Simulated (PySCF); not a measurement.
```
atom    x (Å)    y (Å)    z (Å)
   C   2.8665  -0.4341  -0.0380
   C   1.6348  -0.1301   0.3543
   C   0.5918   0.2806  -0.6112
   O   0.7866   0.2585  -1.8136
  Si  -1.1159   0.8541   0.0671
   C  -2.4191  -0.4876  -0.2177
   F  -0.9297   1.0420   1.6701
   H   3.6436  -0.7225   0.6497
   H   3.1227  -0.3940  -1.0853
   H   1.3448  -0.1490   1.3943
   H  -1.4552   2.1792  -0.4246
   H  -3.3942  -0.1632   0.1349
   H  -2.5105  -0.7300  -1.2719
   H  -2.1669  -1.4043   0.3113
```

Geometry: GFN2-xTB.

All numbers below come from PBE0/pcSseg-1, SCF density, gas phase, non-relativistic in PySCF 2.14.0.

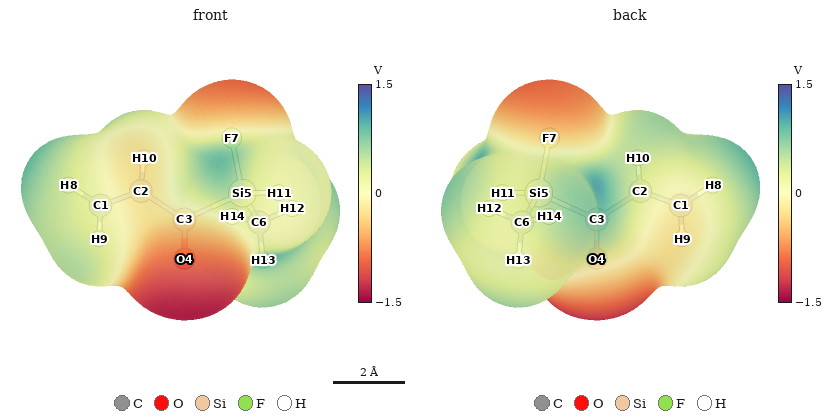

C$_{4}$H$_{7}$FOSi. The molecular electrostatic potential painted on the density surface at 0.001 e/bohr³, seen from the front and from behind; red is negative and blue positive.

> Where is the surface potential most negative and most positive?

The most negative region (about −1.4 V, or −32 kcal/mol for a unit charge) lies over O4, the most positive (about +1.0 V, or +23 kcal/mol for a unit charge) over Si5. O4 is a likely acceptor of a hydrogen bond.

> What dipole moment does the calculation give?

Its dipole moment is 1.24 D.

Cost: the PBE0/pcSseg-1 NMR shielding run behind this (14 atoms in its input) took 52 s of wall time on one thread of Arm Neoverse N1, with a peak memory of 0.75 GiB. The host was shared with other jobs.
